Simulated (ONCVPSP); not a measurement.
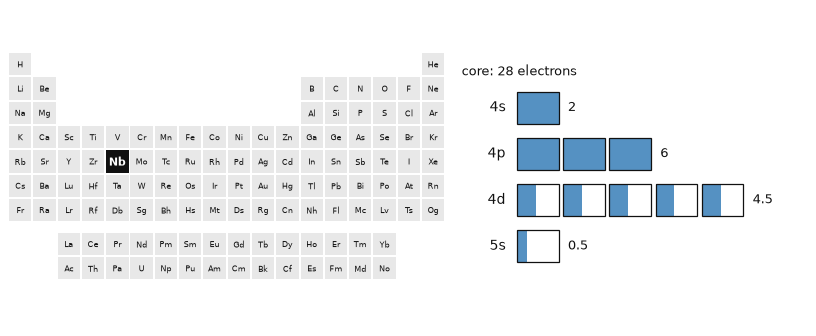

**Figure 1.** Left, the place of niobium in the periodic table; right, the valence shells of the reference configuration: a box for each of the 2l + 1 orbitals, shaded by the share of the shell that is filled, with the electron count at the right. The shells are those of the unaltered input.

## Pseudopotential generation for Nb

System: niobium (Nb, Z = 41), core [Ar] 3d10, reference valence 4s2 4p6 4d4.5 5s0.5, valence charge 13. (This line and the method describe the unaltered input from which the odd one was made.)
Method: ONCV potential, LDA (Perdew-Wang 92), scalar-relativistic, made with ONCVPSP 4.0.1.

## The input
```
# ATOM AND REFERENCE CONFIGURATION
# atsym  z   nc   nv     iexc    psfile
  Nb 41.00    6    4        5      upf
#
#   n    l    f
    1    0    2.00
    2    0    2.00
    2    1    6.00
    3    0    2.00
    3    1    6.00
    3    2   10.00
    4    0    2.00
    4    1    6.00
    4    2    4.50
    5    0    0.50
#
# PSEUDOPOTENTIAL AND OPTIMIZATION
# lmax
    2
#
#   l,   rc,      ep,       ncon, nbas, qcut
    0    1.95    0.00    4    8    5.60
    1    1.95    0.00    4    7    6.50
    2    2.75    0.00    4    8    4.60
#
# LOCAL POTENTIAL
# lloc, lpopt,  rc(5),   dvloc0
    1    5    1.95    0.00
#
# VANDERBILT-KLEINMAN-BYLANDER PROJECTORs
# l, nproj, debl
    0    3    2.80
    1    0    3.90
    2    1    0.70
#
# MODEL CORE CHARGE
# icmod, fcfact, rcfact
    0    0.00    0.00
#
# LOG DERIVATIVE ANALYSIS
# epsh1, epsh2, depsh
   -4.00    5.00    0.02
#
# OUTPUT GRID
# rlmax, drl
    6.00    0.01
#
# TEST CONFIGURATIONS
# ncnf
    4
# nvcnf
#   n    l    f
    4
    4    0    2.00
    4    1    6.00
    4    2    4.00
    5    0    1.00
#
    4
    4    0    2.00
    4    1    6.00
    4    2    4.00
    5    0    0.00
#
    4
    4    0    2.00
    4    1    6.00
    4    2    3.00
    5    0    0.00
#
    4
    4    0    2.00
    4    1    5.00
    4    2    4.00
    5    0    1.00
#
```

Command:
```bash
oncvpsp.x < Nb.dat > Nb.out
```

## Output (extracts)
```
ONCVPSP  (Optimized Norm-Conservinng Vanderbilt PSeudopotential)
scalar-relativistic version 4.0.1

ONCVPSP  (Optimized Norm-Conservinng Vanderbilt PSeudopotential)
scalar-relativistic version 4.0.1 03/01/2019

While it is not required under the terms of the GNU GPL, it is
suggested that you cite D. R. Hamann, Phys. Rev. B 88, 085117 (2013)
in any publication utilizing these pseudopotentials.

test_data: must have iexc <=4, iexc /= 0.
  negative values for libxc
ERROR: test_data found   1 ERROR; stopping
```

## What the run reported

| quantity | value |
| --- | --- |
| outcome | refused by the program |
| hardware | 1 CPU thread, shared host |

## What went wrong

The input is odd on purpose: iexc set to 5. The generator stopped with the message “test_data: must have iexc <=4, iexc /= 0.”.

The ONCVPSP run behind this lasted 0.02 s of wall time on one thread (processor not recorded).
